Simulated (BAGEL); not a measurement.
# SiH4 (SMILES [SiH4]), step by step

Wanted: the energy (HF/cc-pVDZ), then the energy (NEVPT2(2,2)/cc-pVDZ), then a single-point energy (CASPT2(2,2)/cc-pVDZ) of SiH4. 

The results are computed with BAGEL 1.2.2.

1 further run of the same task is left out (set aside as unsound or not needed).

## Step 1: The molecule

SiH4: 5 atoms, total charge 0, spin state singlet. As SMILES, `[SiH4]`. One bond was lengthened or shortened from a relaxed shape.

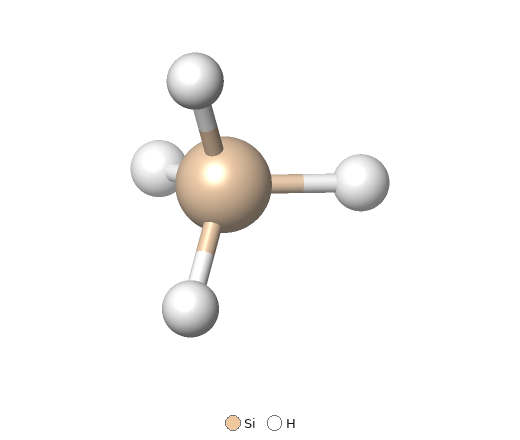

The structure, seen from a chosen angle (silicon light orange, hydrogen white).

## Step 2: A single-point energy at HF/cc-pVDZ (density fitting with svp-jkfit) (run 1)

hf.json reads:

```json
{ "bagel": [

{
  "title": "molecule",
  "basis": "cc-pvdz.json",
  "df_basis": "svp-jkfit",
  "angstrom": true,
  "geometry": [
    { "atom": "Si", "xyz": [       0.070288,       0.207608,      -0.039722 ] },
    { "atom": "H", "xyz": [       1.037888,      -0.480792,       0.851278 ] },
    { "atom": "H", "xyz": [      -1.260712,       0.252508,       0.616378 ] },
    { "atom": "H", "xyz": [      -0.034812,      -0.532692,      -1.322222 ] },
    { "atom": "H", "xyz": [       0.468500,       1.383800,      -0.264200 ] }
  ]
},

{ "title": "hf" },

{ "title": "print", "file": "orbitals.molden", "orbitals": true }

]}
```

The basis set cc-pVDZ is read from a file made from the Basis Set Exchange's data (not shown).

The run is started by

```
$ BAGEL_NUM_THREADS=1 BAGEL hf.json > hf.out
```

Standard output:

```text
* using 1 threads per process

  ===============================================================
  ===============================================================

  *** Geometry ***

  { "atom" : "Si", "xyz" : [      0.132825,      0.392322,     -0.075064 ] },
  { "atom" : "H", "xyz" : [      1.961324,     -0.908565,      1.608682 ] },
  { "atom" : "H", "xyz" : [     -2.382400,      0.477171,      1.164786 ] },
  { "atom" : "H", "xyz" : [     -0.065785,     -1.006642,     -2.498637 ] },
  { "atom" : "H", "xyz" : [      0.885337,      2.615003,     -0.499266 ] },

  Number of auxiliary basis functions:      200

  Since a DF basis is specified, we compute 2- and 3-index integrals:
    o Being stored without compression. Storage requirement is 0.002 GB

  Number of basis functions:       38
  Number of electrons      :       18

    * METHOD: MOLECULE                             0.03

  *** RHF ***

  === Nuclear Repulsion ===
    22.2033281310

      * DIIS with orbital gradients will be used.

  === RHF iteration (cc-pvdz.json) ===
      0       -291.18581524          0.01236634           0.00
      1       -291.21577701          0.00378748           0.00
      2       -291.21830787          0.00058846           0.00
      3       -291.21837792          0.00008516           0.00
      4       -291.21838004          0.00000709           0.00
      5       -291.21838006          0.00000059           0.00
      6       -291.21838006          0.00000008           0.00
      7       -291.21838006          0.00000001           0.00
    * SCF iteration converged.

    * Permanent dipole moment:
           (   -0.038358,    -0.113298,     0.021885) a.u.

    * METHOD: HF                                   0.05

    * METHOD: PRINT                                0.00

  ===============================================================
```

Run time: 0.2 s. Hardware: 1 thread of Arm Neoverse V2, shared host.

## Step 3: A single-point energy at NEVPT2(2,2)/cc-pVDZ (density fitting with svp-jkfit) (run 2)

calc.json reads:

```json
{ "bagel" : [

{
  "title" : "molecule",
  "basis" : "cc-pvdz.json",
  "df_basis" : "svp-jkfit",
  "angstrom" : true,
  "geometry" : [
    { "atom" : "Si", "xyz" : [       0.070288,       0.207608,      -0.039722 ] },
    { "atom" : "H", "xyz" : [       1.037888,      -0.480792,       0.851278 ] },
    { "atom" : "H", "xyz" : [      -1.260712,       0.252508,       0.616378 ] },
    { "atom" : "H", "xyz" : [      -0.034812,      -0.532692,      -1.322222 ] },
    { "atom" : "H", "xyz" : [       0.468500,       1.383800,      -0.264200 ] }
  ]
},

{
  "title" : "hf",
  "charge" : 0
},

{
  "title" : "nevpt2",
  "nstate" : 1,
  "nact" : 2,
  "nclosed" : 8,
  "charge" : 0,
  "active" : [7, 12],
  "maxiter" : 200,
  "natocc" : true,
  "ncore" : 5
},

{
  "title" : "print",
  "file" : "orbitals.molden",
  "orbitals" : true
}

]}
```

The basis set cc-pVDZ is read from a file made from the Basis Set Exchange's data (not shown).

The run is started by

```
$ BAGEL_NUM_THREADS=1 BAGEL calc.json > calc.out
```

Standard output:

```text
* using 1 threads per process

  ===============================================================
  ===============================================================

  *** Geometry ***

  { "atom" : "Si", "xyz" : [      0.132825,      0.392322,     -0.075064 ] },
  { "atom" : "H", "xyz" : [      1.961324,     -0.908565,      1.608682 ] },
  { "atom" : "H", "xyz" : [     -2.382400,      0.477171,      1.164786 ] },
  { "atom" : "H", "xyz" : [     -0.065785,     -1.006642,     -2.498637 ] },
  { "atom" : "H", "xyz" : [      0.885337,      2.615003,     -0.499266 ] },

  Number of auxiliary basis functions:      200

  Since a DF basis is specified, we compute 2- and 3-index integrals:
    o Being stored without compression. Storage requirement is 0.002 GB

  Number of basis functions:       38
  Number of electrons      :       18

    * METHOD: MOLECULE                             0.03

  *** RHF ***

  === Nuclear Repulsion ===
    22.2033281310

      * DIIS with orbital gradients will be used.

  === RHF iteration (cc-pvdz.json) ===
      0       -291.18581524          0.01236634           0.00
      1       -291.21577701          0.00378748           0.00
      2       -291.21830787          0.00058846           0.00
      3       -291.21837792          0.00008516           0.00
      4       -291.21838004          0.00000709           0.00
      5       -291.21838006          0.00000059           0.00
      6       -291.21838006          0.00000008           0.00
      7       -291.21838006          0.00000001           0.00
    * SCF iteration converged.

    * Permanent dipole moment:
           (   -0.038358,    -0.113298,     0.021885) a.u.

    * METHOD: HF                                   0.05

    * freezing 5 orbitals
  ---------------------------
      CASSCF calculation
  ---------------------------

    ==== Active orbitals : =====
         Orbital 7
         Orbital 12
    ============================

    * nstate   :      1
    * nclosed  :      8
    * nact     :      2
    * nvirt    :     28
  === CASSCF iteration (cc-pvdz.json) ===

    * Using the second-order algorithm

      0  0      -291.21908905     4.01e-04      0.00

      1  0      -291.22165794     9.66e-04      0.02

      2  0      -291.22857200     1.82e-03      0.02

      3  0      -291.22889148     8.31e-05      0.02

      4  0      -291.22889219     4.24e-06      0.02

      5  0      -291.22889220     2.62e-07      0.02

      6  0      -291.22889220     8.75e-08      0.02

      7  0      -291.22889220     2.64e-08      0.02

      8  0      -291.22889220     6.72e-09      0.02

    * Second-order optimization converged. *

     guess   0:   closed 1.                   open ..

  === FCI iteration ===

      0  0      -291.21830497     6.98e-02      0.00
      1  0      -291.22888969     8.08e-04      0.00
      2  0 *    -291.22889220     1.38e-16      0.00

     * ci vector, state   0, <S^2> = 0.0000
       2.     0.9971333853
       .2    -0.0756638089

  === DF-NEVPT2 calculation ===

    * 3-index integral transformation done
    * assembly done

      NEVPT2 correlation energy:   -0.1038900982      0.01

          (+0)     -0.0744574033
          (+0)'    -0.0025459973
          (+1)     -0.0026310704
          (+1)'    -0.0000000000
          (+2)     -0.0001346450
          (-1)     -0.0126795466
          (-1)'     0.0000000000
          (-2)     -0.0114414355

      NEVPT2 total energy:       -291.3327822960

    * METHOD: NEVPT2                               0.19

    * METHOD: PRINT                                0.00

  ===============================================================
```

Run time: 0.4 s. Hardware: 1 thread of Arm Neoverse V2, shared host.

## Step 4: A single-point energy at CASPT2(2,2)/cc-pVDZ (density fitting with svp-jkfit) (run 3)

job.json reads:

```json
{ "bagel": [

{
  "title": "molecule",
  "basis": "cc-pvdz.json",
  "df_basis": "svp-jkfit",
  "angstrom": "true",
  "geometry": [
    { "atom": "Si", "xyz": [       0.070288,       0.207608,      -0.039722 ] },
    { "atom": "H", "xyz": [       1.037888,      -0.480792,       0.851278 ] },
    { "atom": "H", "xyz": [      -1.260712,       0.252508,       0.616378 ] },
    { "atom": "H", "xyz": [      -0.034812,      -0.532692,      -1.322222 ] },
    { "atom": "H", "xyz": [       0.468500,       1.383800,      -0.264200 ] }
  ]
},

{ "title": "hf" },

{ "title": "casscf", "nstate": 1, "nact": 2, "nclosed": 8, "active": [7, 12], "maxiter": 200, "natocc": "true" },

{ "title": "print", "file": "orbitals.molden", "orbitals": "true" },

{ "title": "smith", "method": "caspt2", "ms": "true", "xms": "true", "sssr": "true", "shift": 0.2, "shift_imag": "true", "ncore": 5 }

]}
```

The basis set cc-pVDZ is read from a file made from the Basis Set Exchange's data (not shown).

The run is started by

```
$ BAGEL_NUM_THREADS=1 BAGEL job.json > job.out
```

Standard output:

```text
* using 1 threads per process

  ===============================================================
  ===============================================================

  *** Geometry ***

  { "atom" : "Si", "xyz" : [      0.132825,      0.392322,     -0.075064 ] },
  { "atom" : "H", "xyz" : [      1.961324,     -0.908565,      1.608682 ] },
  { "atom" : "H", "xyz" : [     -2.382400,      0.477171,      1.164786 ] },
  { "atom" : "H", "xyz" : [     -0.065785,     -1.006642,     -2.498637 ] },
  { "atom" : "H", "xyz" : [      0.885337,      2.615003,     -0.499266 ] },

  Number of auxiliary basis functions:      200

  Since a DF basis is specified, we compute 2- and 3-index integrals:
    o Being stored without compression. Storage requirement is 0.002 GB

  Number of basis functions:       38
  Number of electrons      :       18

    * METHOD: MOLECULE                             0.03

  *** RHF ***

  === Nuclear Repulsion ===
    22.2033281310

      * DIIS with orbital gradients will be used.

  === RHF iteration (cc-pvdz.json) ===
      0       -291.18581524          0.01236634           0.00
      1       -291.21577701          0.00378748           0.00
      2       -291.21830787          0.00058846           0.00
      3       -291.21837792          0.00008516           0.00
      4       -291.21838004          0.00000709           0.00
      5       -291.21838006          0.00000059           0.00
      6       -291.21838006          0.00000008           0.00
      7       -291.21838006          0.00000001           0.00
    * SCF iteration converged.

    * Permanent dipole moment:
           (   -0.038358,    -0.113298,     0.021885) a.u.

    * METHOD: HF                                   0.05

  ---------------------------
      CASSCF calculation
  ---------------------------

    ==== Active orbitals : =====
         Orbital 7
         Orbital 12
    ============================

    * nstate   :      1
    * nclosed  :      8
    * nact     :      2
    * nvirt    :     28
  === CASSCF iteration (cc-pvdz.json) ===

    * Using the second-order algorithm

      0  0      -291.21908905     4.01e-04      0.00

      1  0      -291.22165794     9.66e-04      0.02

      2  0      -291.22857200     1.82e-03      0.02

      3  0      -291.22889148     8.31e-05      0.02

      4  0      -291.22889219     4.24e-06      0.02

      5  0      -291.22889220     2.62e-07      0.02

      6  0      -291.22889220     8.75e-08      0.02

      7  0      -291.22889220     2.64e-08      0.02

      8  0      -291.22889220     6.72e-09      0.02

    * Second-order optimization converged. *

     guess   0:   closed 1.                   open ..

  === FCI iteration ===

      0  0      -291.21830497     6.98e-02      0.00
      1  0      -291.22888969     8.08e-04      0.00
      2  0 *    -291.22889220     1.38e-16      0.00

     * ci vector, state   0, <S^2> = 0.0000
       2.     0.9971333853
       .2    -0.0756638089

    * METHOD: CASSCF                               0.17

    * METHOD: PRINT                                0.00

  === SMITH program ===

    * freezing 5 orbitals

    * Approximate memory requirement for SMITH calulation per MPI process:
      o Storage requirement for T-amplitude, lambda, and residual is 0.00 GB
      o Storage requirement for MO integrals is 0.00 GB
    * Calculating and saving rdm4f

    * Zeroth order energy : state  0       -1.1251777814

    * CASPT2 iteration is performed using orthogonal basis

      -------------------------------------------  CASPT2 iteration  ---------------------------------------------------
       #      aibj      arbs      arbi      airj      risj      airs      arst      rist         Etot      error   time
      ------------------------------------------------------------------------------------------------------------------

       0  -0.07446  -0.01380  -0.01280  -0.00302  -0.00020  -0.00228  -0.00000  -0.00000   -0.1065696  0.0028500   0.01
       1  -0.07466  -0.01387  -0.01289  -0.00318  -0.00023  -0.00241   0.00000  -0.00000   -0.1072384  0.0006628   0.01
       2  -0.07467  -0.01387  -0.01291  -0.00319  -0.00023  -0.00241  -0.00000  -0.00000   -0.1072730  0.0001786   0.01
       3  -0.07467  -0.01386  -0.01291  -0.00318  -0.00024  -0.00241  -0.00000  -0.00000   -0.1072749  0.0000409   0.01
       4  -0.07467  -0.01386  -0.01291  -0.00318  -0.00024  -0.00241  -0.00000  -0.00000   -0.1072751  0.0000085   0.01
       5  -0.07467  -0.01386  -0.01291  -0.00318  -0.00024  -0.00241  -0.00000  -0.00000   -0.1072751  0.0000014   0.01
       6  -0.07467  -0.01386  -0.01291  -0.00318  -0.00024  -0.00241  -0.00000  -0.00000   -0.1072751  0.0000003   0.01

      ------------------------------------------------------------------------------------------------------------------

    * CASPT2 energy : state  0     -291.3369821130
        w/o shift correction       -291.3361672760
        reference weight              0.9572937584

    * METHOD: SMITH                                0.06

  ===============================================================
```

Run time: 0.42 s. Hardware: 1 thread of Arm Neoverse V2, shared host.

## Step 5: Summary of results

```
                                quantity          value
         run 1, HF/cc-pVDZ: total energy  -291.21838 Eh
        run 1, HF/cc-pVDZ: dipole moment         0.31 D
          run 1, HF/cc-pVDZ: HOMO energy      -13.08 eV
          run 1, HF/cc-pVDZ: LUMO energy        4.64 eV
        run 1, HF/cc-pVDZ: HOMO–LUMO gap       17.72 eV
run 2, NEVPT2(2,2)/cc-pVDZ: total energy  -291.33278 Eh
run 3, CASPT2(2,2)/cc-pVDZ: total energy  -291.33698 Eh
```
